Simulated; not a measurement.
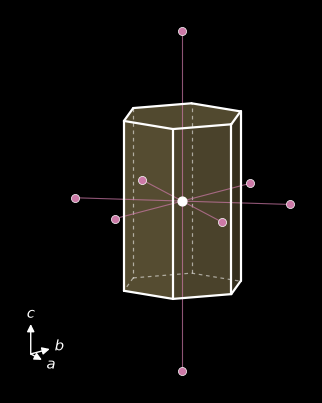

For PaAs₂, the geometry relaxed at fixed volume with DFT PBEsol, scalar-relativistic, plane waves, PAW; the starting structure was generated, so it need not be a known form of this composition: the Wigner–Seitz cell of the crystal's lattice, with lines to the lattice points that define its faces. Symmetry computed with spglib at a tolerance of 0.002 Å; standard conventional cell.

a = 4.208 Å, b = 4.208 Å, c = 6.731 Å, α = 90.00°, β = 90.00°, γ = 120.00°; space group No. 164, P-3m1.

Which of Fedorov's five parallelohedra is it?

A hexagonal prism: 8 faces (6 with 4 edges, 2 with 6 edges), 18 edges, 12 vertices. Its volume is that of the primitive cell, 103.2 Å³.

Which lattice vectors do the faces bisect?

```json
{"example": "a + b", "length (Å)": "4.21", "faces": "6", "edges of each": "4", "area (Å²)": "16.4"}
{"example": "c", "length (Å)": "6.73", "faces": "2", "edges of each": "6", "area (Å²)": "15.3"}
```

The PBEsol fixed-volume relaxation behind this (3 atoms in its input) took 25 s of wall time on 4 threads (processor not recorded). The program was a development build.
